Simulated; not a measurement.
BH₃O₂···CH₂O

The calculation's input:

```
crystal:
  periodic: [false, false, false]
  atoms:
    - {symbol: B, position_ang: [-0.607703, -0.021212, -0.031485]}
    - {symbol: O, position_ang: [1.165228, -0.646869, -0.135045]}
    - {symbol: C, position_ang: [1.283339, 0.532029, 0.270022]}
    - {symbol: H, position_ang: [-0.263535, 1.077407, 0.500308]}
    - {symbol: O, position_ang: [-0.996484, 0.198980, -1.332456]}
    - {symbol: O, position_ang: [-1.172058, -0.863445, 0.903184]}
    - {symbol: H, position_ang: [1.481506, 1.355472, -0.433853]}
    - {symbol: H, position_ang: [1.512845, 0.747619, 1.325832]}
    - {symbol: H, position_ang: [-1.337729, -0.586443, -1.764322]}
    - {symbol: H, position_ang: [-1.065308, -1.793538, 0.697716]}
basis:
  gaussian: {orbitals: def2-TZVPP}
hamiltonian: {xc: pbe0, dispersion: d4}
output: {orbitals: {seedname: orbitals}}
```

Command:

```sh
dft run in.yaml --threads 4 --pin off --events-out ev --progress --plain --max-ram 9574MiB
```

A transition-state structure; geometry: PBE0-D4/def2-TZVP.

Computed with an electronic-structure code, RKS PBE0-D4/def2-TZVPP.

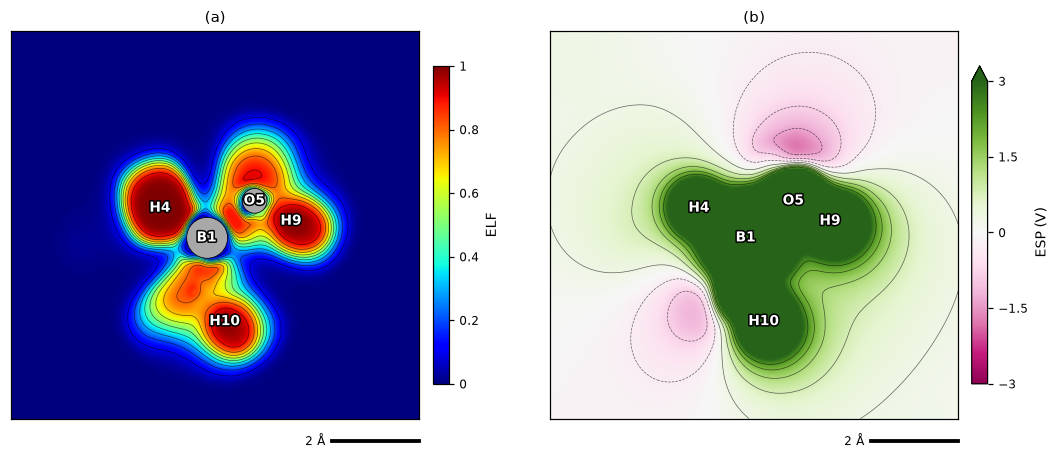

Figure 1. (a) electron localisation function; (b) electrostatic potential on the plane of atoms B1, O5 and H9. Grey discs cover the atomic cores in the ELF map.

> Describe what can be read from this map.

- The plane passes through B, H and O nuclei.
- B–O (1.38 Å): the ELF peaks at about 0.90 between the atoms (a short, strongly polar bond).
- O–H (0.96 Å): the ELF climbs to about 1 towards the hydrogen, as it does in any bond to H (an ordinary covalent bond to hydrogen).
- B–H (1.27 Å): the ELF climbs to about 1 towards the hydrogen: a covalent bond by its length.
- The ELF also peaks beside O5, away from the bonds: lone-pair regions.
- Outside the dense part of the complex the potential is most negative (−1.8 V) near O5.

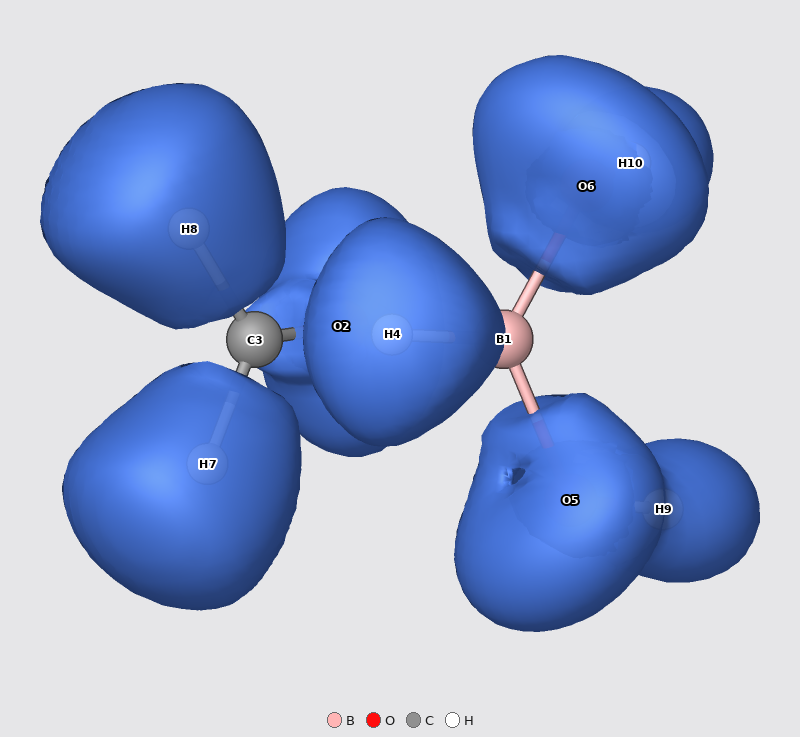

Figure 2. Isosurface of the electron localisation function at 0.75 (blue), seen across its widest extent. Core shells and regions of very low density are left out.

> Where are the electrons localised?

The ELF exceeds this value in three regions around hydrogen nuclei, one region on O in which the atom's valence shell and bonds are merged and two joined regions spread over several atoms (H, O), in which their bonds and any lone pairs are merged. Profiles from the grid: C3···B1 (1.99 Å): the ELF peaks at about 0.60 in the valence shell of C, 0.7 Å from its nucleus, and is about 0.40 at the midpoint. C–O (1.25 Å): the ELF peaks at about 0.85 between the atoms: a short, strongly polar bond.

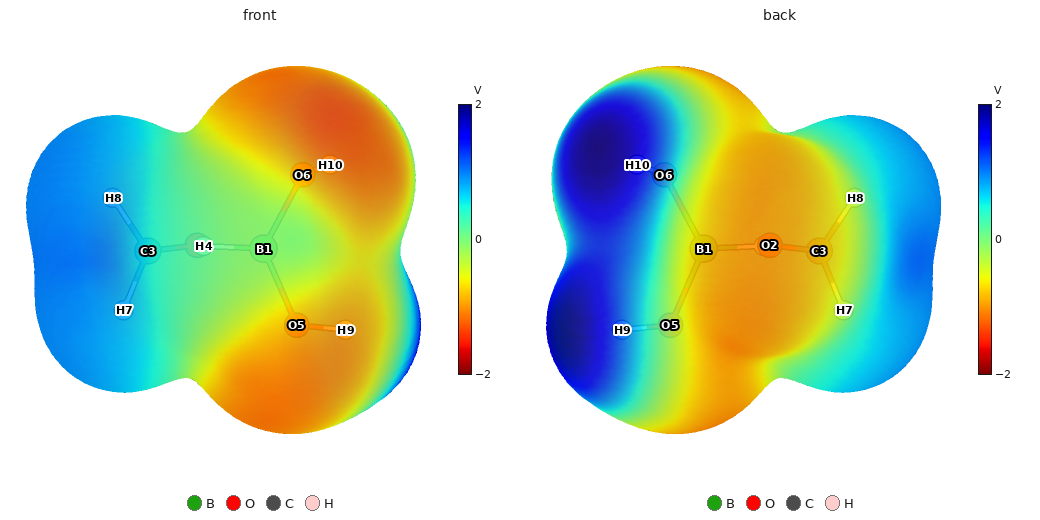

Figure 3. The electrostatic potential painted on the density surface at 0.001 e/bohr³, seen from the front and from behind; the colour scale runs from red (negative) to blue (positive).

> Which sites attract a positive test charge, and which a negative one?

A positive charge is drawn to the negative regions and a negative charge to the positive ones. The most negative region (about −1.2 V, or −28 kcal/mol for a unit charge) lies over O6, the most positive (about +1.9 V, or +44 kcal/mol for a unit charge) over H9 and H10. O6 is a likely acceptor of a hydrogen bond.

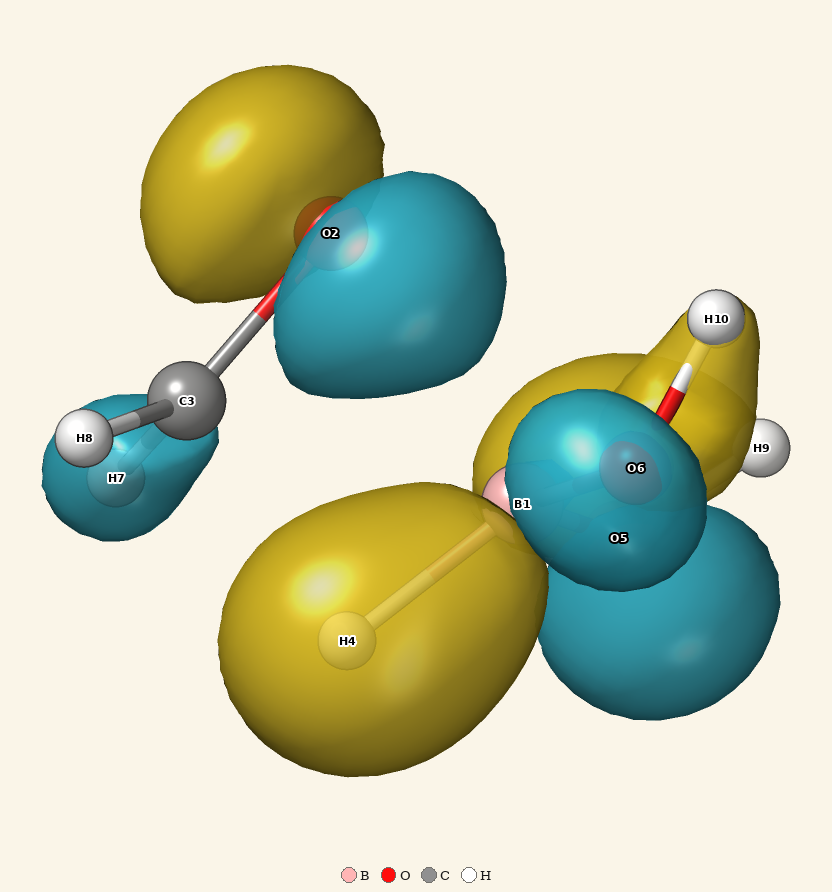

Figure 4. The HOMO−1 at ±0.15 Å⁻³ᐟ² (yellow and cyan are the two phases), seen from one side.

> Describe this orbital and give its energy.

It lies mainly on O2 (about 30 %), O5 (about 25 %), H4 (about 15 %), B1 (about 10 %), O6 (about 10 %) and C3 (about 5 %). Its energy is −8.60 eV.

The PBE0-D4/def2-TZVPP run behind this (10 atoms in its input) took 5.5 s of wall time on 4 threads of AMD EPYC. The host was shared, and the program was a development build.
